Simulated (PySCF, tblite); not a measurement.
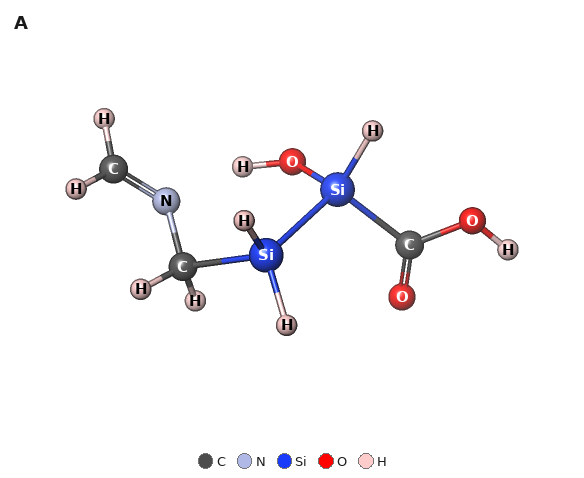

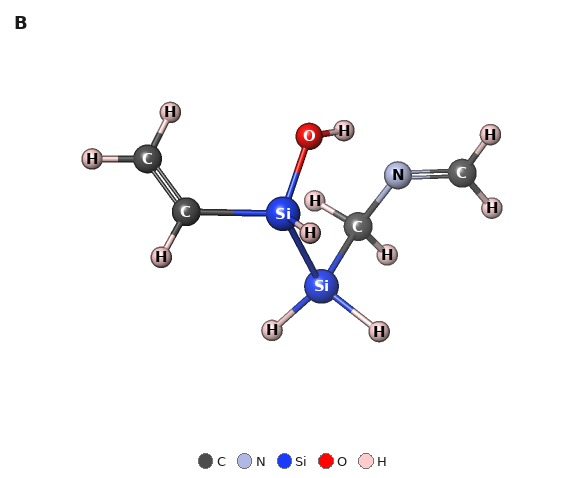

Two related species, optimised with GFN2-xTB; properties computed with PySCF 2.14.0. Both: charge 0, singlet.

What are A and B?

A is C3H9NO3Si2 (C=NC[SiH2][Si@H](O)C(=O)O), B is C4H11NOSi2 (C=C[Si@H](O)[SiH2]CN=C).

Compare them. With PBE0/pcSseg-1: dipole moment (D), HOMO–LUMO gap (eV), HOMO energy (Kohn–Sham orbital) (eV), shielding of N (ppm), Hirshfeld charge of N (e), IAO charge of N (e). With GFN2-xTB: mean N–C length (Å).

```csv
quantity,A,B
dipole moment (D),3.48,2.85
HOMO–LUMO gap (eV),6.47,6.58
HOMO energy (Kohn–Sham orbital) (eV),−7.43,−7.36
shielding of N (ppm),−117.3,−120.7
Hirshfeld charge of N (e),−0.09,−0.09
IAO charge of N (e),−0.23,−0.23
mean N–C length (Å),1.338,1.337
```

Each is one conformer, and GFN2-xTB frequency runs at these geometries show minima.

The geometry is semi-empirical. Around Si such bond lengths and angles can be off by a tenth of an ångström or more and by several degrees, and values that hang on the shape move with them.

Wall-clock times with 18 to 19 atoms in the input: PBE0/pcSseg-1 NMR shielding in PySCF (2 runs), 44 to 48 s each. They ran on one thread of Arm Neoverse V1. Each time covers all that its run computed. The hosts were shared, so the times are rough.
